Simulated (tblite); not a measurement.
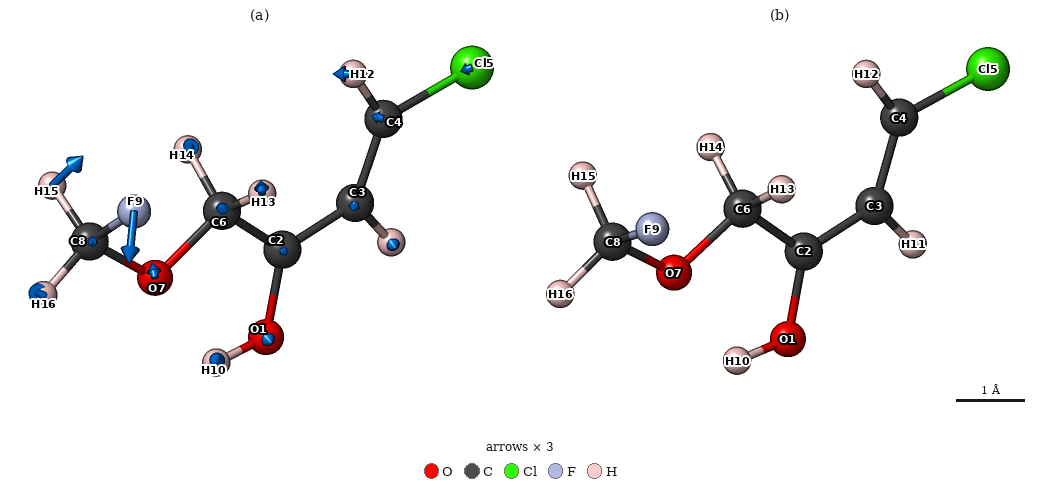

The structure of C5H7ClFO2 (multiplicity 2) before (left) and after (right) a relaxation, at one scale. The blue arrows give the displacements, 3 times their true length.

Style: ball-and-stick. Shown from a free direction.

Theory: tblite, GFN2-xTB geometry optimisation, gas phase. 

**Describe what moved and what it gained.**

The largest move after the best rigid fit is that of F9, 0.28 Å. By element the largest moves are F 0.28 Å, H 0.26 Å, O 0.08 Å, C 0.06 Å, Cl 0.06 Å. Near-neighbour distances that change, for instance: O7–C8 1.427 → 1.365 Å, C2–C3 1.429 → 1.379 Å, C3–C4 1.335 → 1.373 Å, C8–F9 1.348 → 1.374 Å. Bond angles that change, for instance: C6–O7–C8 110.8° → 114.6°, F9–C8–H15 109.6° → 105.9°, Cl5–C4–H12 111.5° → 114.6°. The energy falls by 4.59 kcal/mol in 65 geometry steps.

The GFN2-xTB geometry optimisation behind this (16 atoms in its input) needed 0.4 s of wall time on one thread of Arm Neoverse V2, with a peak memory of 0.18 GiB. The host was shared with other jobs.
